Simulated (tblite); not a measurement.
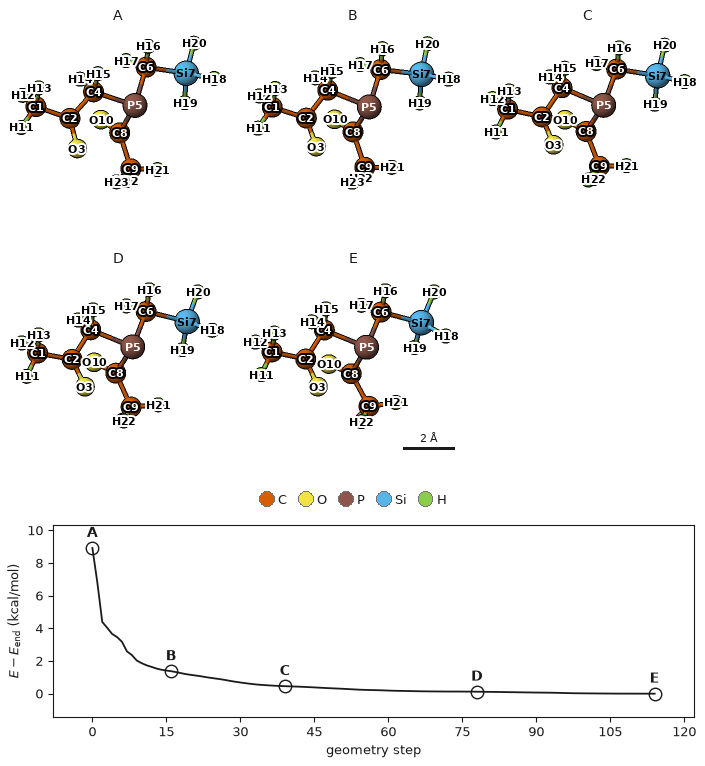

Frames of a relaxation of C6H13O2PSi, marked on the history of the run. The picture is a ball-and-stick view, seen at a tilt.

Computed with GFN2-xTB geometry optimisation, gas phase (tblite). 

Describe the path.

H18 moves most after the best rigid fit: 0.60 Å. Largest moves by element: H 0.60 Å, O 0.35 Å, C 0.28 Å, Si 0.25 Å, P 0.19 Å. Among the contacts that change: C6–Si7 1.853 → 1.903 Å, P5–C8 1.837 → 1.885 Å, C2–O3 1.241 → 1.208 Å, C8–O10 1.232 → 1.203 Å. Bond angles that change, for instance: C2–C4–P5 118.1° → 104.4°, C6–P5–C8 101.1° → 95.3°, P5–C8–C9 119.7° → 113.9°. Among other motions, groups turn about C8–C9 by about 20°. After 114 geometry steps the energy has fallen by 8.92 kcal/mol. The run took 4.3 s on 1 thread of Intel(R) Xeon(R) Processor @ 2.50GHz (shared host). From step 0 to 16: O3 moves most (0.21 Å), energy −7.55 kcal/mol. From step 16 to 39: O10 moves most (0.25 Å), energy −0.91 kcal/mol. From step 39 to 78: H18 moves most (0.25 Å), energy −0.34 kcal/mol. From step 78 to 114: H18 moves most (0.25 Å), energy −0.12 kcal/mol.

| step | E − E(0), kcal/mol |
| --- | --- |
| 0 | 0.00 |
| 1 | -2.10 |
| 2 | -4.53 |
| 3 | -4.88 |
| 4 | -5.26 |
| 5 | -5.45 |
| 6 | -5.74 |
| 7 | -6.33 |
| 8 | -6.55 |
| 9 | -6.89 |
| 10 | -7.05 |
| 15 | -7.50 |
| 21 | -7.81 |
| 26 | -8.03 |
| 32 | -8.31 |
| 37 | -8.43 |
| 43 | -8.51 |
| 48 | -8.58 |
| 54 | -8.67 |
| 59 | -8.72 |
| 65 | -8.76 |
| 70 | -8.78 |
| 76 | -8.79 |
| 81 | -8.81 |
| 87 | -8.84 |
| 92 | -8.86 |
| 98 | -8.89 |
| 103 | -8.91 |
| 109 | -8.92 |
| 114 | -8.92 |
